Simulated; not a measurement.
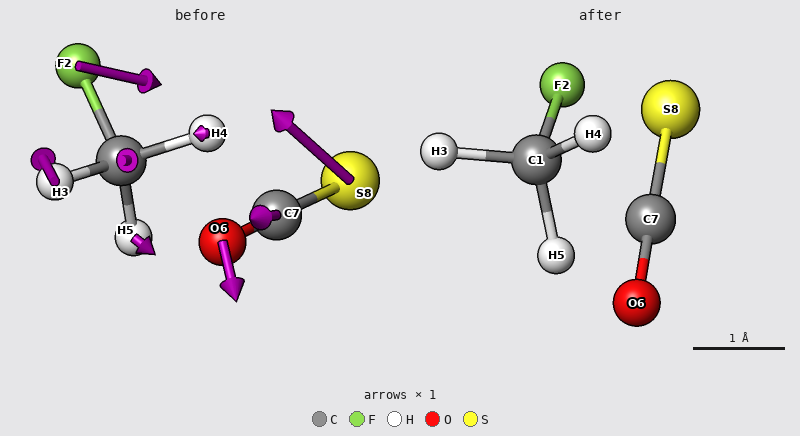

The structure of C$_{2}$H$_{3}$FOS (coarse preliminary run) before (left) and after (right) a relaxation, at one scale. The purple arrows give the displacements, at their true length.

The picture is a ball-and-stick view, seen from a free direction.

Theory: RKS PBE-D4/def2-SVP. Settings: force threshold 0.03 eV/Å; at most 250 steps.

What changed between the two?

After 17 geometry steps the energy has fallen by 19.6 kJ/mol. The largest force component goes from 2 to 0.018 eV/Å. The forces were under the threshold at step 12 (counted from 0), but the run went on from there. The largest move after the best rigid fit is that of S8, 1.44 Å. Largest moves by element: S 1.44 Å, F 1.17 Å, H 0.93 Å, O 0.77 Å, C 0.64 Å. Near-neighbour distances that change, for instance: C7–S8 1.539 → 1.573 Å, C1–H3 1.091 → 1.112 Å, O6–C7 1.155 → 1.174 Å, C1–F2 1.364 → 1.383 Å.

Limits of the set-up: the start holds two separate molecules, 2.8 Å apart at their closest, whose relative position is a soft coordinate.

The run behind this (8 atoms in its input) took 13 s of wall time on 4 threads of Arm Neoverse V2. Launch command: `dft run in.yaml --threads 4 --pin off --events-out ev --progress --plain --max-ram 9574MiB`. The host was shared, so the time is rough. The program was a development build.
